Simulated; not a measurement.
# Quasi-harmonic thermodynamics of YC (hypothetical, Fm-3m), part 3 of 4

How much does YC (hypothetical) expand with temperature? The crystal structure is hypothetical: it was made by swapping elements on a known structure type.

DFT PBEsol, scalar-relativistic, plane waves, PAW.

So far, principal linear expansion coefficients at 298 K (× 1e-6/K): step 5 (phonons on strained cells, q-mesh 2×2×2) 8.15.

## Step 6: Phonons on strained cells, q-mesh 4×4×4

The study relaxes the crystal at several strains, solves the phonons on some of them and minimises the free energy at each temperature (static energy, vibrations, the electrons in a metal, and PV under a set pressure); the q-mesh sets how far the force constants reach.

File input.yaml:

```yaml
crystal:
  lattice:
    - [0.0, 2.5163843632, 2.5163843632]
    - [2.5163843632, 0.0, 2.5163843632]
    - [2.5163843632, 2.5163843632, 0.0]
  atoms:
    - { symbol: "Y", position: [0.0, 0.0, 0.0] }
    - { symbol: C, position: [0.5, 0.5, 0.5] }
kpoints:
  mp_grid: { grid: [16, 16, 16] }
hamiltonian:
  xc: pbesol
scf:
  occupations: { method: methfessel_paxton, width: 0.15 }
output:
  eigenvalues: true
phonons:
  method: dfpt
  qmesh: [4, 4, 4]
  temperatures: { t_max: 1200.0, t_step: 50 }
  thermal_expansion: {}
```

Started as:

```
> dft run input.yaml --threads 4 --pin off --max-ram 8192MiB --backend cpu --events-out ev --progress --plain --runs-dir out
```

Numbers of over 12 decimals in the logs are rounded to 6 here.

The program printed:

```text
[...]
Crystal: 2 atoms, lattice volume = 31.868 Å³
Basis set: ecut = 487.2 eV, 749 PW (Γ), exchange–correlation on 54×54×54 points (8 copies of the dense FFT grid, shifted against one another)
Bands: 12, of which v1, the nominal top of the filled ones, is band 8 counted from 1 (7 counted from 0)
Symmetry: 48 space group operations
[...]
k-points: 145 of 4096
[...]
SCF iter   1: F=—  HF=-4041.780781 eV  |F-HF|=—  |Δ(HF+E_count)|=         —  Δρ=8.08e-3  dr2=2.71e-2  ethr=1.77e-3  ⟨swp⟩=5.1  Hψ=8875  notcnv=0
[...]
SCF iter   7: F=-4041.773722 eV  HF=-4041.773722 eV  |F-HF|=0.00e0  |Δ(HF+E_count)|=  4.67e-10  S|Δr|=    0.00e0  Δρ=1.04e-7  dr2=1.41e-12  ethr=1.00e-12  ⟨swp⟩=4.5  Hψ=8232  notcnv=0
SCF 1 converged in 7 iterations: F = -4041.773722 eV  dr2 = 1.41e-12
[...]
relax step   1: F+E_penalty+E_count = -4041.77372189 eV  Δ(F+E_penalty+E_count) = +0.000e0 eV  max|allowed force component| = 1.972e-29 eV/Å  Δτ_max = 0.0000 Å  (7 SCF iters, accepted)
SCF converged after 7 iterations
[...]
Free energy (F): -4041.773722 eV
[...]
Internal energy: -4041.774294 eV  (E = F + TS)
E sigma→0 (E₀):  -4041.773865 eV
Entropy (-TS):   0.000572 eV (0.286 meV/atom)
Fermi energy:    10.384442 eV
[...]
--- Stress (GPa, compression-positive) ---
       -0.000440      -0.000000      -0.000000
        0.000000      -0.000440      -0.000000
        0.000000      -0.000000      -0.000440
  P = ⅓ Tr σ = -0.0004 GPa (-0.004 kbar)
--- Band table (eV; the first three rows and the last of 145) ---
  k-point 0: bands = [... 4 lower, 0.9078, 12.0041, 12.0041, 12.0041, 13.7450, 13.7450, 13.7450, 15.4954]
  k-point 1: bands = [... 4 lower, 0.9833, 11.6623, 11.7839, 11.7839, 13.8602, 13.8602, 13.8737, 15.7654]
  k-point 2: bands = [... 4 lower, 1.2006, 10.9147, 11.2990, 11.2990, 14.0844, 14.1455, 14.1455, 16.4524]
  k-point 144: bands = [... 4 lower, 2.3906, 9.3776, 9.7169, 9.7169, 15.1064, 15.1064, 18.3098, 18.7732]
── thermal expansion: 3 new cells, 3 in all ──
thermal expansion: relaxation of cell 2
thermal expansion: relaxation of cell 3
── thermal expansion: 2 new cells, 5 in all ──
thermal expansion: relaxation of cell 4
thermal expansion: lower-state search of cell 4
thermal expansion: electrons of cell 4
thermal expansion: phonons of cell 4
thermal expansion: relaxation of cell 5
thermal expansion: electrons of cell 1
thermal expansion: electrons of cell 2
thermal expansion: electrons of cell 3
thermal expansion: electrons of cell 5
thermal expansion: phonons of cell 5
── thermal expansion: 5 new cells, 10 in all ──
thermal expansion: relaxation of cell 6
thermal expansion: relaxation of cell 7
thermal expansion: relaxation of cell 8
thermal expansion: relaxation of cell 9
thermal expansion: relaxation of cell 10
thermal expansion: electrons of cell 6
thermal expansion: electrons of cell 7
thermal expansion: electrons of cell 8
thermal expansion: electrons of cell 9
thermal expansion: electrons of cell 10
thermal expansion: phonons of cell 6
thermal expansion: phonons of cell 7
--- Relaxed structure (1 steps of the walk, 1 accepted, 0 SCFs on fresh bases) ---
  F+E_penalty+E_count = -4041.77372189 eV   max|allowed force component| = 1.972e-29 eV/Å
  atoms:
    - { symbol: Y, position: [0.0, 0.0, 0.0] }
    - { symbol: C, position: [0.500000, 0.500000, 0.500000] }
--- Thermal expansion: 10 cells in 3 rounds, 0 GPa ---
  no lower state was reached at cell 4; its state was not examined: fill_not_monotonic
  without vibrations: a 3.55870, b 3.55870, c 3.55870 Å, V 31.8684 Å³, B 133.26 GPa
  at 0 K: a 3.56423, b 3.56423, c 3.56423 Å, V 32.0171 Å³, B 130.29 GPa
  zero-point expansion: a +0.155, b +0.155, c +0.155, V +0.467 %
[...]
0.00    3.56423    3.56423    3.56423    32.0171 |    0.00    0.00    0.00    0.00 |   12.81 |     0.000     0.000 |   130.29   130.29
   150.00    3.56533    3.56533    3.56533    32.0467 |    5.02    5.02    5.02   15.06 |   19.58 |    32.529    32.444 |   128.98   129.32
   298.15    3.56878    3.56878    3.56878    32.1399 |    7.54    7.54    7.54   22.63 |       - |    45.386    45.014 |   125.90   126.94
   400.00    3.57167    3.57167    3.57167    32.2179 |    8.28    8.28    8.28   24.84 |   23.85 |    48.520    47.928 |   123.58   125.11
   550.00    3.57631    3.57631    3.57631    32.3438 |    9.02    9.02    9.02   27.05 |   25.20 |    51.069    50.128 |   120.04   122.29
   700.00    3.58132    3.58132    3.58132    32.4799 |    9.63    9.63    9.63   28.90 |   26.33 |    52.802    51.470 |   116.40   119.41
   850.00    3.58666    3.58666    3.58666    32.6255 |   10.24   10.24   10.24   30.71 |   27.38 |    54.288    52.513 |   112.67   116.47
  1000.00    3.59234    3.59234    3.59234    32.7807 |   10.86   10.86   10.86   32.59 |   28.41 |    55.720    53.438 |   108.85   113.49
  1150.00    3.59838    3.59838    3.59838    32.9462 |   11.54   11.54   11.54   34.61 |   29.45 |    57.168    54.301 |   104.93   110.47
  1200.00    3.60048    3.60048    3.60048    33.0039 |   11.77   11.77   11.77   35.32 |   29.81 |    57.659    54.577 |   103.61   109.46
[...]
vibrations' free energy: its fit passes through its cells
[...]
free energies summed between the sampled wave vectors
[...]
```

Run time: 31 min. Hardware: 4 threads of Arm Neoverse V2, shared host; peak memory 4 GiB.

Numbers from this step:

```
volume expansion coefficient at 298 K            : 22.63 1e-6/K
C_P at 298 K                                     : 22.69 J/mol-atom/K
entropy at 298 K                                 : 25 J/mol-atom/K
isothermal bulk modulus at 298 K                 : 125.9 GPa
Grüneisen parameter at 298 K                     : 1.225
volume at 298 K                                  : 16.07 Å³/atom
principal linear expansion coefficients at 298 K : 7.542, 7.542, 7.542 1e-6/K
```

Strained cells of the study; zero-point energy where phonons were solved; the pressures are stresses at a fixed cutoff and can carry an offset from the finite basis. Expansion cells, by row:

```csv
cell,|a| (Å),|b| (Å),|c| (Å),V (Å³/atom),E - E_lowest (meV/atom),"pressure, compression positive (GPa)",gap (eV),zero-point energy (meV/atom)
1,3.559,3.559,3.559,15.93,0,-0.011,-,-
2,3.587,3.587,3.587,16.32,3.727,-3.046,-,-
3,3.53,3.53,3.53,15.56,3.848,3.332,-,-
4,3.559,3.559,3.559,15.94,0,-0.036,-,46.22
5,3.577,3.577,3.577,16.18,1.507,-1.969,-,45.29
6,3.594,3.594,3.594,16.41,5.607,-3.7,-,44.39
7,3.611,3.611,3.611,16.65,12.44,-5.371,-,43.45
8,3.524,3.524,3.524,15.47,5.977,4.196,-,-
9,3.541,3.541,3.541,15.7,1.46,2.017,-,-
10,3.638,3.638,3.638,17.02,27.48,-7.69,-,-
```

Quasi-harmonic; a, b, c are the run's own cell vectors. Expansion, by row:

```csv
T (K),a (Å),b (Å),c (Å),alpha (deg),beta (deg),gamma (deg),cell volume (Å³/cell),alpha_a (1e-6/K),alpha_b (1e-6/K),alpha_c (1e-6/K),alpha_V (1e-6/K),C_P (J/mol-atom/K),C_V (J/mol-atom/K),S (J/mol-atom/K),B_T (GPa),B_S (GPa),Grueneisen,extrapolation,fit error (1e-6/K)
0,3.564,3.564,3.564,60,60,60,32.02,0,0,0,0,0,0,0,130.3,130.3,-,0,0
50,3.564,3.564,3.564,60,60,60,32.02,0.71,0.71,0.71,2.13,3.252,3.252,1.209,130.2,130.2,0.821,0,0
100,3.565,3.565,3.565,60,60,60,32.03,3.08,3.08,3.08,9.24,10.86,10.85,5.853,129.8,129.9,1.066,0,0
150,3.565,3.565,3.565,60,60,60,32.05,5.02,5.02,5.02,15.06,16.26,16.22,11.37,129,129.3,1.155,0,0
200,3.566,3.566,3.566,60,60,60,32.07,6.24,6.24,6.24,18.72,19.5,19.41,16.53,128,128.6,1.193,0,0
250,3.568,3.568,3.568,60,60,60,32.11,7.02,7.02,7.02,21.07,21.46,21.32,21.11,127,127.8,1.213,0,0
298.1,3.569,3.569,3.569,60,60,60,32.14,7.54,7.54,7.54,22.63,22.69,22.51,25,125.9,126.9,1.225,0,0.01
300,3.569,3.569,3.569,60,60,60,32.14,7.56,7.56,7.56,22.68,22.73,22.54,25.14,125.9,126.9,1.225,0,0.01
350,3.57,3.57,3.57,60,60,60,32.18,7.96,7.96,7.96,23.88,23.61,23.37,28.71,124.7,126,1.235,0,0.01
400,3.572,3.572,3.572,60,60,60,32.22,8.28,8.28,8.28,24.84,24.26,23.96,31.91,123.6,125.1,1.243,0,0.01
450,3.573,3.573,3.573,60,60,60,32.26,8.55,8.55,8.55,25.66,24.77,24.41,34.8,122.4,124.2,1.249,0,0.01
500,3.575,3.575,3.575,60,60,60,32.3,8.79,8.79,8.79,26.38,25.18,24.77,37.43,121.2,123.2,1.256,0,0.01
550,3.576,3.576,3.576,60,60,60,32.34,9.02,9.02,9.02,27.05,25.54,25.06,39.85,120,122.3,1.262,0,0.01
600,3.578,3.578,3.578,60,60,60,32.39,9.23,9.23,9.23,27.69,25.85,25.32,42.08,118.8,121.3,1.267,0,0.01
650,3.58,3.58,3.58,60,60,60,32.43,9.43,9.43,9.43,28.3,26.13,25.54,44.16,117.6,120.4,1.273,0,0.01
700,3.581,3.581,3.581,60,60,60,32.48,9.63,9.63,9.63,28.9,26.4,25.73,46.11,116.4,119.4,1.279,0,0.01
750,3.583,3.583,3.583,60,60,60,32.53,9.83,9.83,9.83,29.5,26.66,25.92,47.94,115.2,118.4,1.284,0,0.01
800,3.585,3.585,3.585,60,60,60,32.58,10.04,10.04,10.04,30.11,26.9,26.09,49.67,113.9,117.5,1.289,0,0.01
850,3.587,3.587,3.587,60,60,60,32.63,10.24,10.24,10.24,30.71,27.14,26.26,51.31,112.7,116.5,1.295,0,0.01
900,3.589,3.589,3.589,60,60,60,32.68,10.44,10.44,10.44,31.33,27.38,26.41,52.87,111.4,115.5,1.3,0,0.01
950,3.59,3.59,3.59,60,60,60,32.73,10.65,10.65,10.65,31.95,27.62,26.57,54.35,110.1,114.5,1.305,0,0.01
1000,3.592,3.592,3.592,60,60,60,32.78,10.86,10.86,10.86,32.59,27.86,26.72,55.77,108.8,113.5,1.31,0,0.01
1050,3.594,3.594,3.594,60,60,60,32.83,11.08,11.08,11.08,33.25,28.1,26.87,57.14,107.5,112.5,1.316,0,0.01
1100,3.596,3.596,3.596,60,60,60,32.89,11.31,11.31,11.31,33.92,28.34,27.01,58.45,106.2,111.5,1.321,0,0.02
1150,3.598,3.598,3.598,60,60,60,32.95,11.54,11.54,11.54,34.61,28.58,27.15,59.72,104.9,110.5,1.327,0,0.03
1200,3.6,3.6,3.6,60,60,60,33,11.77,11.77,11.77,35.32,28.83,27.29,60.94,103.6,109.5,1.333,0,0.03
```

Expansion coefficient against temperature; values in 1e-6/K:

```csv
temperature (K),volume,principal 1
0,0,0
150,15.1,5.02
298,22.6,7.54
350,23.9,7.96
500,26.4,8.79
650,28.3,9.43
800,30.1,10.0
900,31.3,10.4
1050,33.2,11.1
1200,35.3,11.8
```

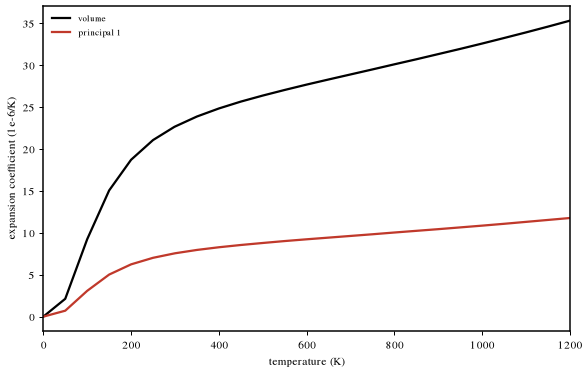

Expansion coefficient, plotted against temperature.

Changing the q-mesh (2×2×2 → 4×4×4) takes the volume expansion at 298 K from 24.5 to 22.6 × 10⁻⁶/K and B_T from 126 to 126 GPa.

## Step 7: Relaxation under pressure

The study at pressure needs a start near its own equilibrium, so the cell is first relaxed to that pressure.

input.yaml, the sections that differ from step 6:

```yaml
output:
  forces: true
  stress: true
  eigenvalues: true
relax:
  adjacent_minimum: "off"
  f_tol: 0.001
  max_steps: 60
  cell: { stress_tol: 0.05, p_target: 10.0 }
# crystal, kpoints, hamiltonian, scf: as in step 6
# phonons: removed
```

The program printed:

```text
[...]
Crystal: 2 atoms, lattice volume = 31.868 Å³
Basis set: ecut = 420 eV, 609 PW (Γ), exchange–correlation on 48×48×48 points (8 copies of the dense FFT grid, shifted against one another)
Bands: 12, of which v1, the nominal top of the filled ones, is band 8 counted from 1 (7 counted from 0)
Symmetry: 48 space group operations
[...]
k-points: 145 of 4096
[...]
k-point 144: bands = [... 4 lower, 3.1887, 10.1658, 10.6492, 10.6492, 16.1652, 16.1652, 19.6859, 20.3006]
--- Relaxed structure (5 steps of the walk, 4 accepted, 2 SCFs on fresh bases) ---
[...]
cell:  # Å, volume = 29.8400 Å³
    - [0, 2.461819, 2.461819]
    - [2.461819, 0, 2.461819]
    - [2.461819, 2.461819, 0]
  atoms:
    - { symbol: Y, position: [0, 0, 0] }
    - { symbol: C, position: [0.5, 0.5, 0.5] }
[key lines of the parts left out:]
SCF converged after 3 iterations
Free energy (F): -4041.711219 eV
Fermi energy:    11.238313 eV
P = ⅓ Tr σ = 9.9982 GPa (99.982 kbar)
```

The job ended after 5 s (4 threads; peak memory 0.37 GiB).

The steps of the relaxation:

```csv
step,energy less that of the first step (eV),largest force component (eV/Å),pressure (GPa),volume (Å³)
1,0.0000,0.0000,-0.01,31.87
2,0.3412,0.0000,27.82,27.35
3,0.0445,0.0000,8.70,30.08
4,0.0573,0.0000,9.97,29.86
5*,0.0587,0.0000,9.89,29.86
6,0.0598,0.0000,10.00,29.84
7*,0.0599,0.0000,10.00,29.84
```

Relaxation steps marked * repeat the geometry before them on a plane-wave basis chosen anew for their cell, so energy and pressure can jump there. Relaxation step 2 was tried and not accepted.

The run keeps the 48 symmetry operations that it works with, so distortions that break them were not tested.

```csv
"conventional cell, symmetrised",before,after,change
a (Å),5.033,4.924,-2.2 %
b (Å),5.033,4.924,-2.2 %
c (Å),5.033,4.924,-2.2 %
volume (Å³/atom),15.93,14.92,-6.4 %
```

Final coordinates:

```cif
data_structure
_symmetry_space_group_name_H-M 'P 1'
_symmetry_Int_Tables_number 1
_cell_length_a 3.4815
_cell_length_b 3.4815
_cell_length_c 3.4815
_cell_angle_alpha 60.000
_cell_angle_beta 60.000
_cell_angle_gamma 60.000
_cell_volume 29.84
loop_
_atom_site_label
_atom_site_type_symbol
_atom_site_fract_x
_atom_site_fract_y
_atom_site_fract_z
_atom_site_occupancy
Y1 Y 0.00000 0.00000 0.00000 1
C2 C 0.50000 0.50000 0.50000 1
```

Numbers from this step:

| Quantity | Value |
| --- | --- |
| pressure | 9.998 GPa |
| volume per atom | 14.92 Å³ |

The cell shrank by 6.4 % in volume.

(Part 3 of 4 ends here.)

[Logs are printed without paths, hosts, clocks, repeated set-up lines and the standing remarks that a program may print on its own settings, such as how far it seeks lower states.]

[Hosts, paths, dates, database ids (printed as entryN), source tags and the programs' standing remarks are cut or masked in the printed files.]

[A step with changed settings may run another functional than the one named; its input shows which.]
